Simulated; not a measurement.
**Run report: C₆H₁₀, frequency calculation**

System: C₆H₁₀ (3-methylcyclopentene).
Method: HF/3-21G, RHF.

The geometry was optimised with HF/3-21G. Figures and captions count atoms from 1; the log counts them from 0 in places.

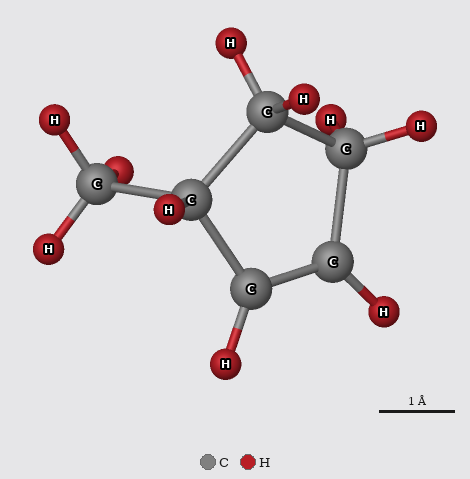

Fig. 1: The input geometry (ball-and-stick view, seen at a tilt).

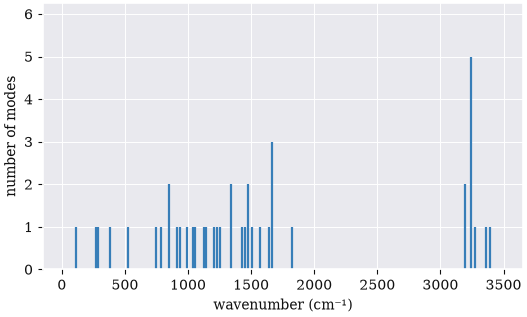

Fig. 2: Harmonic vibrational wavenumbers from the force constants; neighbouring modes closer than 15 cm⁻¹ are counted in one stick. 42 modes from 111 to 3391 cm⁻¹, none imaginary.

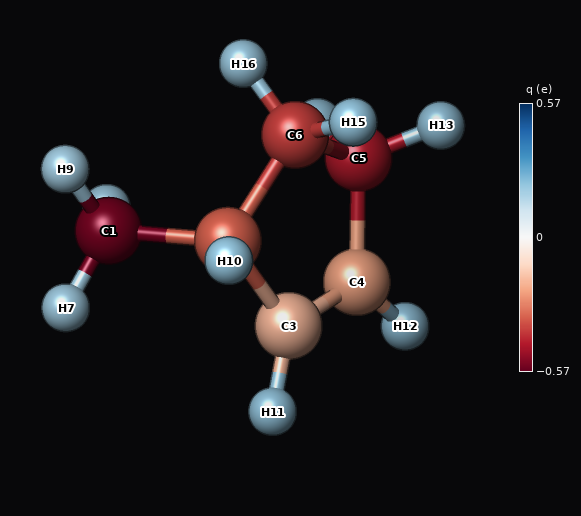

Fig. 3: Mulliken charges, as the colour of each atom (ball-and-stick view, seen at a tilt; atoms are numbered from 1 in the order of the input; Mulliken charges depend strongly on the basis). By element: C −0.55 to −0.18 and H +0.20 to +0.22 e.

The input and output of the run follow.

## Input
```yaml
basis:
  gaussian:
    orbitals: 3-21G.json
crystal:
  periodic: [false, false, false]
  atoms:
    - {symbol: C, position_ang: [-0.596779, -0.477189, 1.703389]}
    - {symbol: C, position_ang: [0.412640, 0.238096, 0.782294]}
    - {symbol: C, position_ang: [1.129195, -0.770852, -0.104344]}
    - {symbol: C, position_ang: [0.705217, -0.743119, -1.351333]}
    - {symbol: C, position_ang: [-0.364488, 0.315716, -1.575382]}
    - {symbol: C, position_ang: [-0.293204, 1.157391, -0.263116]}
    - {symbol: H, position_ang: [-0.093454, -1.184968, 2.353969]}
    - {symbol: H, position_ang: [-1.320914, -1.020680, 1.107039]}
    - {symbol: H, position_ang: [-1.124993, 0.238110, 2.325313]}
    - {symbol: H, position_ang: [1.110462, 0.804852, 1.387684]}
    - {symbol: H, position_ang: [1.860346, -1.449855, 0.287105]}
    - {symbol: H, position_ang: [1.036430, -1.395845, -2.133694]}
    - {symbol: H, position_ang: [-0.168227, 0.921542, -2.451844]}
    - {symbol: H, position_ang: [-1.338573, -0.146987, -1.702186]}
    - {symbol: H, position_ang: [0.316126, 2.035199, -0.438899]}
    - {symbol: H, position_ang: [-1.269785, 1.478599, 0.074025]}
hamiltonian:
  xc: hf
phonons:
  temperatures: {t_min: 298.15, t_max: 298.15, t_step: 1}
```

Run as:
```bash
dft run run.yaml --threads 1 --pin off --max-ram 3480MiB --events-out events.jsonl --progress --plain --runs-dir runs
```

## The program's output
```
Functional definition: HF
  name "HF"
  exchange = exact_x
  correlation = 0
1054 factors; integrals over basis functions are off by at most 4.7e-4 eV
mean field evaluation 1: about -6302.9600 eV, gradient 2.7e1 eV
mean field evaluation 2: about -6303.3665 eV, gradient 2.7e1 eV
mean field evaluation 4: about -6305.4907 eV, gradient 2.6e0 eV
mean field evaluation 8: about -6305.5089 eV, gradient 2.5e-4 eV
mean field -6305.50890450 eV, -231.7231782129 hartree, gradient 2.4e-5 eV, S^2 0.000000; 0 other end points of the search recorded, 0 dependent functions left out
the calculation of the forces begins
reference -6305.50890450 eV, -231.7231782129 hartree; 23, 23 occupied and 51, 51 virtual orbitals, 1054 factors
these checks for a lower state are left out or cut short: stability, starts, cluster_reference, orbital_swaps, neighbouring_geometries, increment
1054 factors; integrals over basis functions are off by at most 4.7e-4 eV
mean field evaluation 16: about -6305.5087 eV, gradient 4.8e-3 eV
mean field -6305.50872855 eV, -231.7231717468 hartree, gradient 2.3e-6 eV, S^2 0.000000; 0 other end points of the search recorded, 0 dependent functions left out
[... from here on the field's lines of each further geometry are left out, up to the last ...]
the calculation of the forces begins
reference -6305.50887588 eV, -231.7231771611 hartree; 23, 23 occupied and 51, 51 virtual orbitals, 1054 factors
these checks for a lower state are left out or cut short: stability, starts, cluster_reference, orbital_swaps, neighbouring_geometries, increment
1054 factors; integrals over basis functions are off by at most 4.7e-4 eV
mean field -6305.50887615 eV, -231.7231771709 hartree, gradient 2.3e-6 eV, S^2 0.000000; 0 other end points of the search recorded, 0 dependent functions left out
the calculation of the forces begins
reference -6305.50887615 eV, -231.7231771709 hartree; 23, 23 occupied and 51, 51 virtual orbitals, 1054 factors
Total energy: -6305.50890450 eV, -231.7231782129 hartree
Atom 0 at    -0.596779    -0.477189     1.703389 Å, force    -0.000034     0.000052    -0.000576 eV/Å
Atom 1 at     0.412640     0.238096     0.782294 Å, force     0.000119    -0.000407     0.000001 eV/Å
Atom 2 at     1.129195    -0.770852    -0.104344 Å, force    -0.000282     0.001191    -0.001349 eV/Å
Atom 3 at     0.705217    -0.743119    -1.351333 Å, force     0.000492    -0.000825     0.001770 eV/Å
Atom 4 at    -0.364488     0.315716    -1.575382 Å, force    -0.000136     0.000677    -0.000234 eV/Å
Atom 5 at    -0.293204     1.157391    -0.263116 Å, force    -0.000861     0.000032     0.000412 eV/Å
Atom 6 at    -0.093454    -1.184968     2.353969 Å, force    -0.000202    -0.000622     0.000461 eV/Å
Atom 7 at    -1.320914    -1.020680     1.107039 Å, force     0.000348    -0.000237    -0.000203 eV/Å
Atom 8 at    -1.124993     0.238110     2.325313 Å, force     0.000219     0.000501     0.000270 eV/Å
Atom 9 at     1.110462     0.804852     1.387684 Å, force    -0.000653     0.000298     0.000064 eV/Å
Atom 10 at     1.860346    -1.449855     0.287105 Å, force    -0.000287    -0.000258     0.000038 eV/Å
Atom 11 at     1.036430    -1.395845    -2.133694 Å, force     0.000292     0.000146    -0.000346 eV/Å
Atom 12 at    -0.168227     0.921542    -2.451844 Å, force    -0.000431    -0.000174     0.000099 eV/Å
Atom 13 at    -1.338573    -0.146987    -1.702186 Å, force     0.000168     0.000232     0.000254 eV/Å
Atom 14 at     0.316126     2.035199    -0.438899 Å, force     0.000519    -0.000390    -0.000620 eV/Å
Atom 15 at    -1.269785     1.478599     0.074025 Å, force     0.000729    -0.000217    -0.000041 eV/Å
Dipole moment:    -0.020132     0.009138     0.005475 e Å
Vibrations: 111.34 271.21 289.78 382.97 526.98 746.85 787.70 850.98 853.49 915.59 935.72 992.06 1041.09 1057.00 1122.95 1143.09 1209.07 1230.71 1257.08 1336.47 1349.72 1425.21 1448.55 1465.71 1480.47 1505.84 1569.97 1643.24 1660.90 1667.95 1670.17 1826.84 3188.89 3200.72 3217.26 3232.22 3242.79 3245.55 3259.98 3276.68 3359.40 3390.90 cm⁻¹, zero-point energy 4.239706 eV
```

## Key numbers

| quantity | value |
| --- | --- |
| outcome | converged |
| total energy | −231.723178 hartree |
| basis functions | 74 |
| largest force | 0.002 eV/Å |
| zero-point energy | 0.155806 hartree |
| dipole moment | 0.11 D |
| wavenumbers, lowest and highest | 111 and 3391 cm⁻¹ |
| hardware | 1 thread of Arm Neoverse V2, 24 GiB of memory available, shared host |
| wall time | 94 s |
| peak memory | 0.17 GiB |
